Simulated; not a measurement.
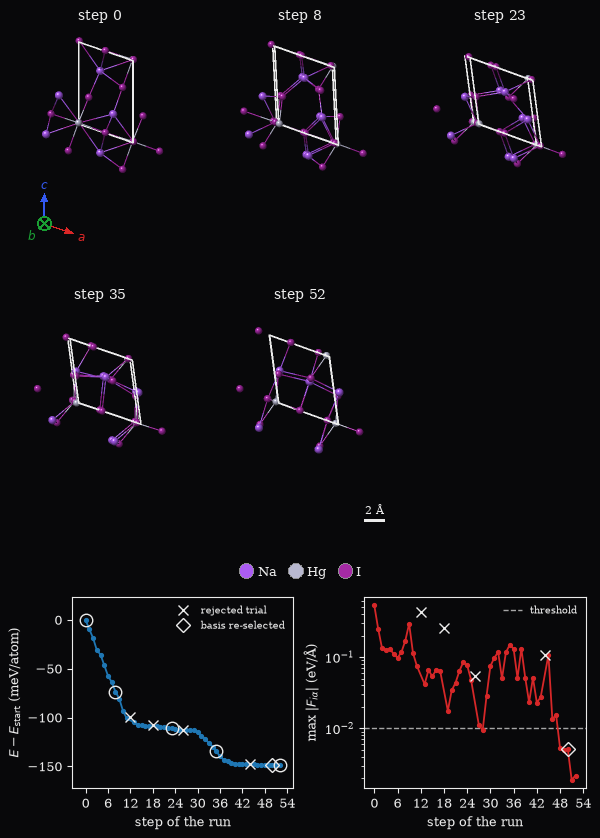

Frames of a relaxation of a crystal of Na2HgI4 (built on the K2MgH4-139 type type), marked on the history of the run. A ball-and-stick model of the cell of the calculation, reduced to other axes, seen along the b axis. Lengths and directions refer to the drawn axes.

Case: shaken.

Level of theory: DFT, PBEsol, plane waves, PAW. Settings: plane-wave cutoff 420 eV; k-point mesh 4 × 4 × 4; occupations fermi dirac; smearing width 0.05 eV; no spin polarisation; cell and atoms relaxed; force threshold 0.01 eV/Å; at most 120 steps.

Question: Describe the path.

Answer: The run was cut off at its time limit before the relaxation converged, so the last structure is only a point on the way. The atom that moves furthest relative to the cell is a Na atom (2.68 Å roughly along [3 1 2]). Largest moves by element: Na 2.68 Å, I 1.20 Å, Hg 0.85 Å. The drawn cell changes as follows: a 5.864 → 6.509 Å (+11.0 %), b 5.975 → 6.508 Å (+8.9 %), c 8.885 → 7.700 Å (−13.3 %), α 109.3° → 114.5°, β 107.8° → 114.5°, γ 90.4° → 91.0°; the volume changes by −5.4 %. Among the contacts that change: I–Na 3.580 → 7.365 Å, I–Na 3.747 → 7.365 Å, I–Na 6.600 → 3.108 Å, I–Na 6.564 → 3.268 Å. New bonds form, among them: I–Na (4.19 → 3.27 Å), I–Na (4.26 → 3.28 Å), I–Na (4.30 → 3.27 Å), I–Na (6.32 → 3.11 Å). Bonds break, among them: Hg–I (2.84 → 4.00 Å), Hg–I (2.94 → 4.00 Å), I–Na (3.58 → 5.44 Å), I–Na (3.58 → 7.37 Å). Bond angles that change, for instance: Na–I–Na 72.4° → 173.1°, Na–I–Hg 177.2° → 81.8°, Na–I–Hg 169.3° → 81.8°. The space group (tolerance 0.01 Å) goes from P1 (No. 1) to Fmm2 (No. 42). After 47 accepted moves (52 points after the start) the energy has fallen by 149 meV per atom. Largest force component: 0.53 eV/Å at the start, 0.0022 eV/Å at the end. The pressure goes from 0.17 to 0.01 GPa. The line search rejected the trial steps at points 12, 18, 26, 44 of the run. At 1 point the geometry stayed and the basis and grid were re-selected for the new cell (energy shift of 0.4 meV per atom at most each time). From step 0 to 8: a Na atom moves most (1.06 Å), volume +8.9 %, energy −73.5 meV per atom. From step 8 to 23: an I atom moves most (0.86 Å), volume −15.1 %, energy −37.1 meV per atom. From step 23 to 35: a Na atom moves most (1.14 Å), volume +1.4 %, energy −24.0 meV per atom. From step 35 to 52: an I atom moves most (0.91 Å), volume +1.0 %, energy −14.1 meV per atom.

The PBEsol relaxation behind this (7 atoms in its input) was stopped at its time limit after 15 min of wall time on 4 threads of Arm Neoverse V1, with a peak memory of 1.2 GiB. The command was `dft run input.yaml --threads 4 --pin off --max-ram 4608MiB --backend cpu --events-out ev --progress --plain --runs-dir out`. The host was shared, so the time is rough. The program was a development build.
